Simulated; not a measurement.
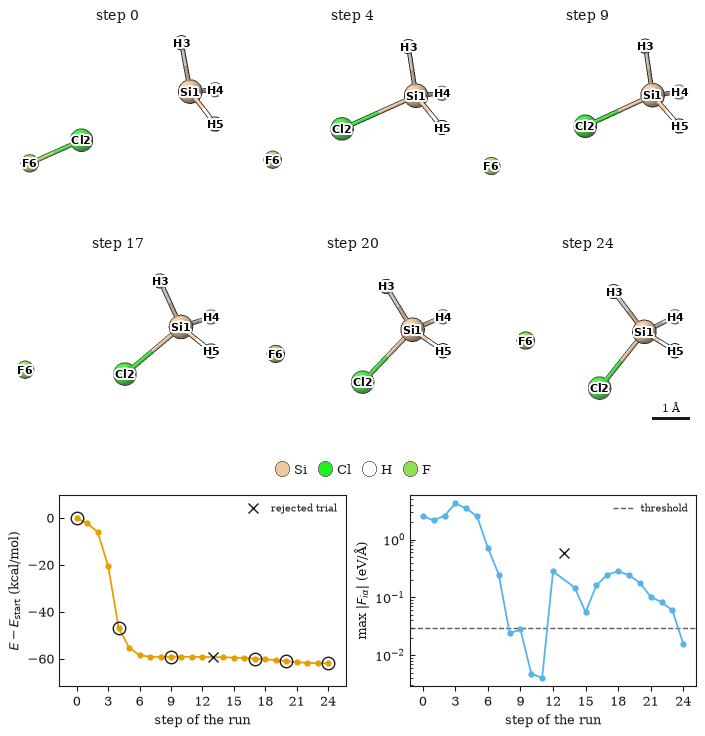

Frames of a relaxation of SiH$_{3}$ClF (multiplicity 2), marked on the history of the run. Style: ball-and-stick. Shown from a free direction.

The run was meant to prepare an end point of a later path (reaction) calculation, from a guessed geometry; whether the relaxed structure still is that end point isn't judged here.

Method: UKS BHLYP-D4/def2-SVP.

Input
```yaml
crystal:
  periodic: [false, false, false]
  atoms:
    - { symbol: Si, position_ang: [9.0e-05, 0.0, -0.313002] }
    - { symbol: Cl, position_ang: [0.000319, 0.0, 3.012873] }
    - { symbol: H, position_ang: [1.417924, 0.0, -0.729809] }
    - { symbol: H, position_ang: [-0.708463, 1.227681, -0.7311] }
    - { symbol: H, position_ang: [-0.708463, -1.227681, -0.7311] }
    - { symbol: F, position_ang: [-8.0e-06, 0.0, 4.593539] }
magnetization:
  spin_polarized: true
  initial_magnetization: 1
basis:
  gaussian: { orbitals: def2-SVP }
hamiltonian:
  xc: { name: BHLYP }
  dispersion: d4
relax:
  f_tol: 0.03
  max_steps: 50
```

Command:
```bash
dft run input.yaml --threads 1 --pin off --max-ram 2048MiB --backend cpu --events-out ev --progress --plain --runs-dir out
```

What happens along the run?

Answer. The energy falls by 61.9 kcal/mol in 23 accepted moves (24 points after the start). Largest force component: 2.5 eV/Å at the start, 0.016 eV/Å at the end. The line search rejected the trial step at point 13 of the run, counted from 0. The forces were under the threshold at step 8 (counted from 0), but the run went on from there. The atom that moves furthest after the best rigid fit is F6 (1.67 Å). By element the largest moves are F 1.67 Å, Cl 1.45 Å, H 1.21 Å, Si 0.57 Å. Some distances before and after: Si1–Cl2 3.326 → 2.082 Å, Cl2–F6 1.581 → 2.478 Å, Si1–H3 1.478 → 1.471 Å. New bonds form, among them: Si1–Cl2 (3.33 → 2.08 Å). Bonds break, among them: Cl2–F6 (1.58 → 2.48 Å). The run took 3.1 min on 1 thread of Arm Neoverse V1, on a shared host, peak memory 0.17 GiB. From step 0 to 4: Cl2 moves most (0.78 Å), energy −46.8 kcal/mol. From step 4 to 9: F6 moves most (0.49 Å), energy −12.3 kcal/mol. From step 9 to 17: Cl2 moves most (0.69 Å), energy −0.76 kcal/mol. From step 17 to 20: F6 moves most (0.59 Å), energy −1.10 kcal/mol. From step 20 to 24: F6 moves most (0.53 Å), energy −0.87 kcal/mol.

```tsv
step	E − E(0), kcal/mol	largest force component, eV/Å	note
0	0.00	2.5440	
1	-2.25	2.1564	
2	-6.00	2.5913	
3	-20.46	4.2333	
4	-46.82	3.4821	
5	-55.24	2.5303	
6	-58.48	0.7179	
7	-59.11	0.2485	
8	-59.16	0.0239	
9	-59.16	0.0279	
10	-59.16	0.0048	
11	-59.16	0.0041	
12	-59.20	0.2811	
13	-59.17	0.5893	rejected
14	-59.34	0.1482	
15	-59.48	0.0557	
16	-59.67	0.1627	
17	-59.91	0.2471	
18	-60.20	0.2837	
19	-60.59	0.2430	
20	-61.01	0.1792	
21	-61.41	0.1026	
22	-61.75	0.0827	
23	-61.86	0.0598	
24	-61.88	0.0158
```

Limits of the set-up: the start holds two separate molecules, 3.3 Å apart at their closest, whose relative position is a soft coordinate.
